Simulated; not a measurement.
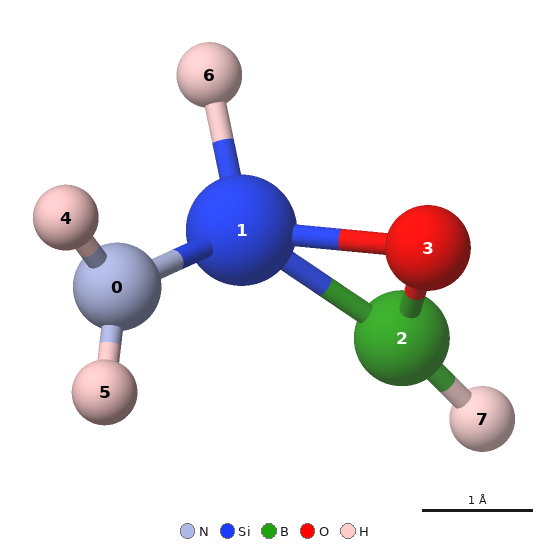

The picture shows the input geometry. Atoms are numbered from 0, in the order of the input.

Input file:

```yaml
crystal:
  periodic: [false, false, false]
  atoms:
    - {symbol: N, position_ang: [-0.994905, 1.113000, 0.227217]}
    - {symbol: Si, position_ang: [0.459573, 0.251172, 0.136415]}
    - {symbol: B, position_ang: [0.785688, -1.320883, -0.859131]}
    - {symbol: O, position_ang: [0.439798, -1.473508, 0.434157]}
    - {symbol: H, position_ang: [-1.260651, 1.645899, 1.038180]}
    - {symbol: H, position_ang: [-1.755249, 0.977169, -0.416225]}
    - {symbol: H, position_ang: [1.402431, 0.889136, 1.078515]}
    - {symbol: H, position_ang: [1.015617, -2.139186, -1.694928]}
basis:
  gaussian: {orbitals: def2-SVP}
hamiltonian: {xc: {name: revPBE}, dispersion: d3bjatm}
md: {timestep: 2 fs, n_steps: 50, ensemble: nve, temperature: 700, initial_velocities: maxwell_boltzmann, seed: 989}
```

Command:

```sh
dft run in.yaml --threads 2 --pin off --events-out ev --progress --plain --max-ram 4352MiB
```

Output (its end):

```
mean field -12148.02041170 eV, -446.4315159061 hartree, gradient 1.8e-5 eV, S^2 0.000000; 1 other end points of the search recorded, 0 dependent functions left out
the calculation of the forces begins
reference -12148.02045415 eV, -446.4315174661 hartree; 19, 19 occupied and 61, 61 virtual orbitals, 897 factors
md step    50: t =   100.00 fs  T =   309.1 K  F+E_penalty+E_count = -12148.36579756 eV  E_kin = 0.239750 eV  conserved = -12148.12604760 eV  (28 SCF iters, 5 dispersion substeps)
Total energy: -12148.36584000 eV, -446.4442101620 hartree
Atom 0 at    -0.994889     1.018245     0.257456 Å, force    -1.235614     2.526437     1.717885 eV/Å
Atom 1 at     0.508331     0.282694     0.126474 Å, force     0.957473     0.076837    -0.690350 eV/Å
Atom 2 at     0.793871    -1.316192    -0.856590 Å, force    -0.638015     1.790731     2.106699 eV/Å
Atom 3 at     0.319211    -1.466863     0.434353 Å, force     0.650670    -0.903414    -0.371088 eV/Å
Atom 4 at    -1.215578     1.790194     0.975536 Å, force     0.283933    -1.523655    -1.431170 eV/Å
Atom 5 at    -1.771777     0.785873    -0.355096 Å, force    -0.175998     0.066276    -0.024273 eV/Å
Atom 6 at     1.590834     1.042528     0.862957 Å, force    -0.400872    -0.201281     0.254270 eV/Å
Atom 7 at     1.266155    -1.962910    -1.651430 Å, force     0.558423    -1.831929    -1.561973 eV/Å
Dipole moment:    -0.278330     0.413473     0.007998 e Å
```

The calculation finished and met its thresholds.

The calculation behind this (8 atoms in its input) needed 40 s of wall time on 2 threads of AMD EPYC 7B13. The host was shared, and the program was a development build.
